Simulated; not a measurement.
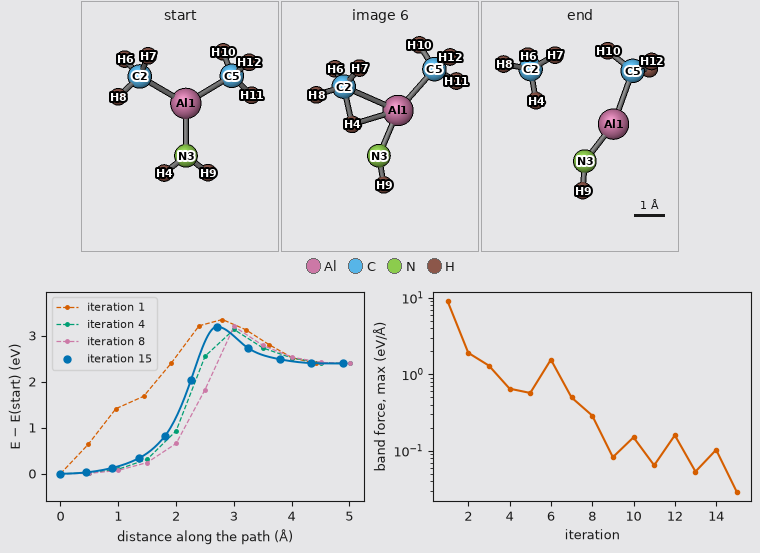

A search for the minimum-energy path of C2H8AlN by the nudged elastic band. Images are numbered from 0 (start) to 10 (end). The plot follows the band through its iterations. A ball-and-stick model, seen at a tilt.

Theory: UKS B3LYP-D4/6-31G* in the program. Run with 9 movable images; climbing image; force threshold 0.05 eV/Å; iteration limit 20; starting path through a guess of the saddle point.

**Did the band converge, and can the barrier be trusted?**

The result is final at these settings. The band converged in 15 iterations. The largest component of the band force went from 9 to 0.029 eV/Å. The climbing image converged on the top of the path. Its vibrational analysis gives one imaginary mode (1410i cm⁻¹), as a transition state must have. The first iteration put the highest image at 3.35 eV. The highest point, image 6, lies 3.19 eV above the start and 0.80 eV above the end; the end is at +2.39 eV relative to the start.

The run took 13 min on 2 threads of AMD EPYC 7571 (shared host), peak memory 0.24 GiB.
